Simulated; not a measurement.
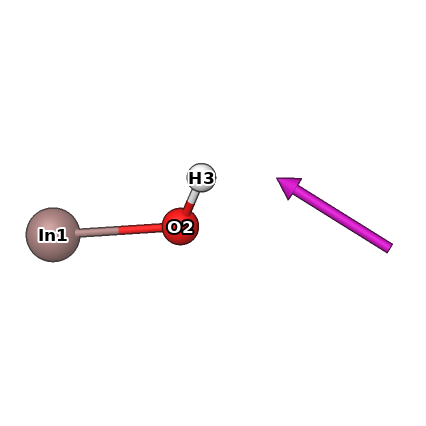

The arrow beside the molecule shows the direction of the dipole moment, from the negative to the positive end (its length means nothing). The computed structure is the end point of a PBE0-D4/def2-TZVP optimisation. Properties computed with RKS PBE0-D4/def2-TZVP, core potentials on In.

### Estimate the dipole moment.

1.91 D; it points from the side of O2, H3 to the side of In1 (the outermost atoms at the two ends).

Time and hardware: the PBE0-D4/def2-TZVP relaxation behind this (3 atoms in its input) took 3.8 s on 4 threads of Arm Neoverse V2. The host was shared, so the time is rough. The program was a development build.
